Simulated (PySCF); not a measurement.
# C₄H₉FOSi: a tour of settings

Which settings matter for C₄H₉FOSi (`F[C@H]1C[SiH2]CCO1`)?

The runs use PySCF 2.14.0, with density-fitted response routines of our own; the level of theory stands in each step. All values are computed, except where a source is named. Atoms count from 0, in the outputs and in this text.

### Step 1. The starting structure

16 atoms, charge 0, multiplicity 1; geometry from: GFN2-xTB.

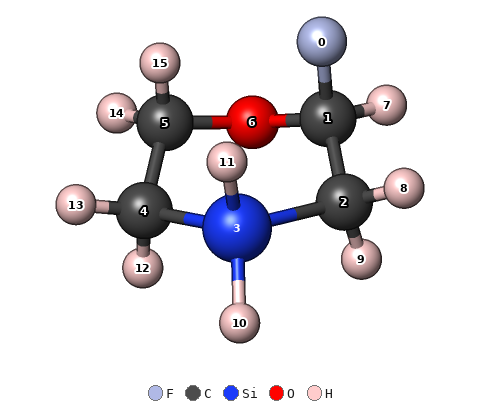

As it starts; fluorine light blue, carbon dark grey, silicon blue, oxygen red, hydrogen pink, atoms numbered.

### Step 2. Nuclear shieldings: PBE0/pcSseg-1

What the job is given:

```
{"job": {"kind": "nmr", "xc": "PBE0", "basis": "pcSseg-1", "pop": true}, "charge": 0, "multiplicity": 1}
F     -0.861959     0.793379    -1.868127
C     -0.949975     1.134475    -0.521731
C     -1.532475    -0.054270     0.230893
Si    -0.270913    -1.480444     0.265710
C      1.334064    -0.526912     0.629947
C      1.378984     0.716726    -0.255024
O      0.269195     1.591013    -0.079263
H     -1.620201     2.007186    -0.483947
H     -2.468210    -0.330261    -0.251639
H     -1.768067     0.282903     1.239513
H     -0.604580    -2.424201     1.334711
H     -0.201219    -2.133750    -1.043421
H      1.369993    -0.216007     1.674945
H      2.227817    -1.118349     0.437742
H      2.241725     1.342491    -0.011827
H      1.448221     0.424965    -1.309893
```

With the program's defaults for keys left out, this is: GIAO PBE0/pcSseg-1 NMR shielding, non-relativistic, gas phase.

Command:

```bash
$ OMP_NUM_THREADS=1 python probes_run.py task.json out
```

One launch serves the whole session: the jobs run in the order shown.

Output:

```text
coarse grid: 13720 points
cycle   1  E = -621.7162903941  dE =  8.162e-01  |g| = 7.348e-01  |ddm| = 3.484e+00
cycle   2  E = -621.6538914447  dE =  6.240e-02  |g| = 9.736e-01  |ddm| = 1.145e+00
cycle   3  E = -621.8138305873  dE = -1.599e-01  |g| = 7.573e-02  |ddm| = 6.896e-01
cycle   4  E = -621.8146813976  dE = -8.508e-04  |g| = 3.581e-02  |ddm| = 7.280e-02
cycle   5  E = -621.8149619923  dE = -2.806e-04  |g| = 6.603e-03  |ddm| = 3.180e-02
cycle   6  E = -621.8149690063  dE = -7.014e-06  |g| = 2.781e-03  |ddm| = 6.542e-03
final grid: 127920 points
cycle   7  E = -621.8736941908  dE = -3.337e-05  |g| = 1.253e-02  |ddm| = 2.719e-02
cycle   8  E = -621.8736602349  dE =  3.396e-05  |g| = 1.865e-02  |ddm| = 1.921e-02
cycle   9  E = -621.8737229823  dE = -6.275e-05  |g| = 1.028e-03  |ddm| = 1.210e-02
cycle  10  E = -621.8737231885  dE = -2.062e-07  |g| = 3.322e-04  |ddm| = 1.140e-03
cycle  11  E = -621.8737232111  dE = -2.256e-08  |g| = 8.644e-05  |ddm| = 3.498e-04
cycle  12  E = -621.8737232120  dE = -9.659e-10  |g| = 3.087e-05  |ddm| = 6.401e-05
converged SCF energy = -621.8737232120

GIAO shielding tensors (ppm)
atom      isotropic    diamagn.    paramagn.     s11        s22        s33       span
  0 F      321.012     476.878    -155.867    235.500    359.445    368.089    132.589
  1 C       74.868     241.093    -166.224     49.202     73.686    101.717     52.516
  2 C      170.430     253.822     -83.391    146.708    173.724    190.859     44.150
  3 Si     406.040     879.405    -473.365    383.664    410.053    424.402     40.738
  4 C      177.011     252.751     -75.740    157.089    185.195    188.749     31.659
  5 C      125.656     244.585    -118.929     92.693    119.347    164.928     72.236
  6 O      241.553     397.282    -155.729    178.545    235.351    310.762    132.217
  7 H       25.454      28.393      -2.939     22.945     23.330     30.086      7.141
  8 H       30.580      30.054       0.526     26.844     28.012     36.885     10.041
  9 H       30.731      31.142      -0.411     27.503     27.756     36.936      9.433
 10 H       27.546      28.520      -0.974     24.351     24.796     33.490      9.139
 11 H       27.262      28.776      -1.514     24.382     25.220     32.185      7.803
 12 H       30.527      30.807      -0.280     26.892     27.980     36.711      9.819
 13 H       31.145      29.860       1.285     27.075     27.755     38.605     11.531
 14 H       27.514      28.979      -1.465     21.810     27.199     33.533     11.724
 15 H       27.278      30.257      -2.978     23.029     27.267     31.538      8.509
```

It took 21 s on 1 thread of Arm Neoverse V1, shared host; peak memory 0.82 GiB.

The references, computed at this level on geometries of the same kind, shield at (ppm): 1H TMS 31.72, 13C TMS 186.9, 29Si TMS 349.2, 19F CFCl3 170.9, 17O H2O 336.1. Their shielding less the atom's gives the shift. The references are single molecules in the gas phase, so shifts against H2O, NH3, PH3, H3PO4 or CFCl3 are not on the usual liquid scales and can be off by tens of ppm.

```csv
atoms,environment,σ (ppm),δ (ppm),δ scaled to CDCl3
C1,sp3 CH bonded to F and O,74.9,112.1,107.5
C5,sp3 CH2 bonded to O,125.7,61.3,57.9
C2,sp3 CH2 bonded to Si,170.4,16.5,14.2
C4,sp3 CH2 bonded to Si,177.0,9.9,7.8
H7,hydrogen on an sp3 CH bonded to F and O,25.45,6.26,6.01
H11,"hydrogen on a silicon bonded to 2 C, in a 6-membered ring",27.26,4.45,–
H15,hydrogen on an sp3 CH2 bonded to O,27.28,4.44,4.29
H14,hydrogen on an sp3 CH2 bonded to O,27.51,4.20,4.07
H10,"hydrogen on a silicon bonded to 2 C, in a 6-membered ring",27.55,4.17,–
H12,hydrogen on an sp3 CH2 bonded to Si,30.53,1.19,1.23
H8,hydrogen on an sp3 CH2 bonded to Si,30.58,1.14,1.18
H9,hydrogen on an sp3 CH2 bonded to Si,30.73,0.99,1.03
H13,hydrogen on an sp3 CH2 bonded to Si,31.14,0.57,0.64
F0,fluorine on an sp3 carbon,321.0,-150.1,–
Si3,"silicon bonded to 2 C, 2 H, in a 6-membered ring",406.0,-56.9,–
O6,ether oxygen,241.6,94.5,–
```

The scaled column applies a straight-line fit of computed shieldings to shifts measured in CDCl3; 19F shifts take a fit of their own (root-mean-square error 0.16 ppm for H, 1.9 ppm for C).

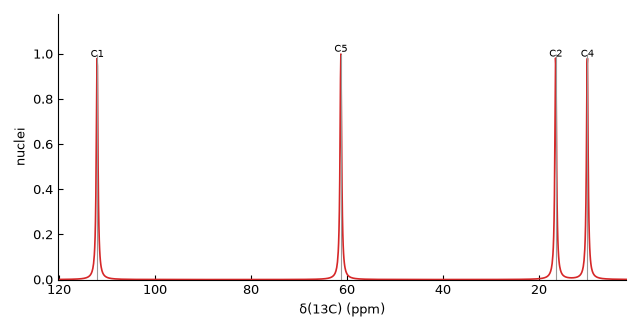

13C lines at the computed shifts, without couplings. Lines are broadened to a width of 0.41 ppm (Lorentzian).

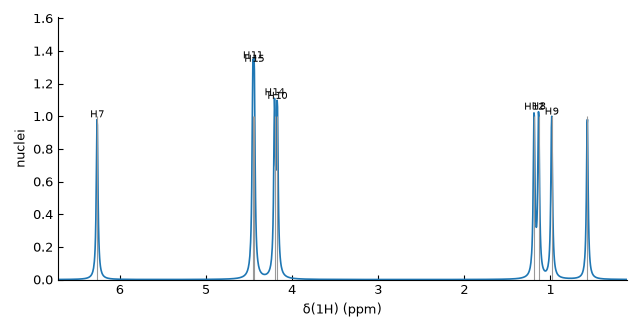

1H lines at the computed shifts, without couplings. Lines are broadened to a width of 0.02 ppm (Lorentzian).

Charges from the same density, by scheme (e):

```csv
atoms,Mulliken,IAO,Hirshfeld,ESP fit
F0,-0.34,-0.35,-0.12,-0.27
C1,0.39,0.36,0.13,0.44
C2,-0.52,-0.58,-0.18,-0.40
Si3,0.65,0.75,0.34,0.51
C4,-0.54,-0.56,-0.17,-0.33
C5,0.04,-0.06,0.00,0.27
O6,-0.50,-0.39,-0.14,-0.47
```

Mulliken charges:

F0 -0.34; C1 0.39; C2 -0.52; Si3 0.65; C4 -0.54; C5 0.04; O6 -0.50; H7 0.11; H8 0.15; H9 0.15; H10 -0.08; H11 -0.06; H12 0.15; H13 0.14; H14 0.13; H15 0.13

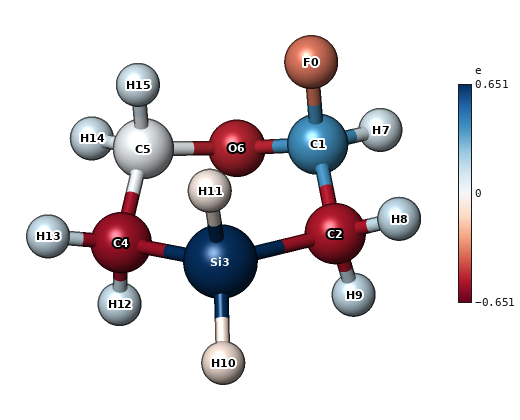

Mulliken charges, as colours on the atoms.

Mayer bond orders: F0–C1 0.86, C1–C2 1.02, C2–Si3 0.88, Si3–C4 0.91, C4–C5 1.03, C5–O6 0.89, O6–C1 1.03.

Ring of atoms C1, C2, Si3, C4, C5, O6: NICS(0) -1.4, NICS(1) -1.4, NICS(1)zz 3.6 ppm (means of both faces). The ring holds saturated atoms, so no π current runs round it: these values come from its σ bonds, any local π bonds and neighbouring rings, and say nothing of aromaticity.

### Step 3. NMR shieldings: PBE0/6-311G**

Settings changed since step 2:

```diff
@@ -1,2 +1,2 @@
-{"job": {"kind": "nmr", "xc": "PBE0", "basis": "pcSseg-1", "pop": true}, "charge": 0, "multiplicity": 1}
+{"job": {"kind": "nmr", "xc": "PBE0", "basis": "6-311G**", "pop": true}, "charge": 0, "multiplicity": 1}
 F     -0.861959     0.793379    -1.868127
```

With the program's defaults for keys left out, this is: GIAO PBE0/6-311G** NMR shielding, non-relativistic, gas phase.

Output:

```text
coarse grid: 13720 points
cycle   1  E = -621.8974895942  dE =  8.243e-01  |g| = 7.648e-01  |ddm| = 3.060e+00
cycle   2  E = -621.8271285981  dE =  7.036e-02  |g| = 1.020e+00  |ddm| = 1.190e+00
cycle   3  E = -622.0004043633  dE = -1.733e-01  |g| = 8.075e-02  |ddm| = 7.240e-01
cycle   4  E = -622.0012971760  dE = -8.928e-04  |g| = 4.051e-02  |ddm| = 7.210e-02
cycle   5  E = -622.0016529297  dE = -3.558e-04  |g| = 7.209e-03  |ddm| = 3.214e-02
cycle   6  E = -622.0016616179  dE = -8.688e-06  |g| = 2.834e-03  |ddm| = 6.873e-03
final grid: 127920 points
cycle   7  E = -622.0102770876  dE = -4.207e-05  |g| = 1.253e-02  |ddm| = 3.121e-02
cycle   8  E = -622.0102435296  dE =  3.356e-05  |g| = 1.852e-02  |ddm| = 1.782e-02
cycle   9  E = -622.0103047059  dE = -6.118e-05  |g| = 1.110e-03  |ddm| = 1.147e-02
cycle  10  E = -622.0103049295  dE = -2.236e-07  |g| = 3.907e-04  |ddm| = 1.152e-03
cycle  11  E = -622.0103049628  dE = -3.333e-08  |g| = 9.409e-05  |ddm| = 3.822e-04
cycle  12  E = -622.0103049640  dE = -1.205e-09  |g| = 3.051e-05  |ddm| = 7.034e-05
cycle  13  E = -622.0103049642  dE = -1.487e-10  |g| = 5.282e-06  |ddm| = 2.750e-05
converged SCF energy = -622.0103049642

GIAO shielding tensors (ppm)
atom      isotropic    diamagn.    paramagn.     s11        s22        s33       span
  0 F      325.253     472.963    -147.710    241.681    361.299    372.780    131.099
  1 C       79.597     242.774    -163.177     54.764     78.793    105.232     50.468
  2 C      173.820     250.314     -76.495    150.729    177.044    193.685     42.956
  3 Si     408.404     878.834    -470.430    386.050    412.539    426.622     40.572
  4 C      180.182     248.980     -68.798    160.933    187.941    191.672     30.740
  5 C      129.410     244.380    -114.970     96.412    123.432    168.386     71.974
  6 O      243.970     391.641    -147.670    182.925    237.962    311.024    128.100
  7 H       25.774      28.455      -2.681     23.340     23.697     30.286      6.946
  8 H       30.949      30.348       0.601     27.315     28.537     36.996      9.681
  9 H       31.090      31.003       0.086     27.995     28.297     36.978      8.983
 10 H       27.725      29.129      -1.403     24.629     25.093     33.454      8.825
 11 H       27.420      29.435      -2.015     24.594     25.408     32.256      7.662
 12 H       30.894      30.670       0.224     27.329     28.534     36.818      9.489
 13 H       31.426      30.221       1.205     27.431     28.264     38.583     11.151
 14 H       27.849      29.466      -1.617     22.186     27.669     33.692     11.506
 15 H       27.528      30.245      -2.716     23.268     27.582     31.736      8.468
```

Run time: 23 s. Hardware: 1 thread of Arm Neoverse V1, shared host; peak memory 0.89 GiB.

Key values: δ C1 110.8, C5 61.0, C2 16.6, C4 10.2, H7 6.31, H11 4.66 ppm.

(Part 1 of 2 ends here.)
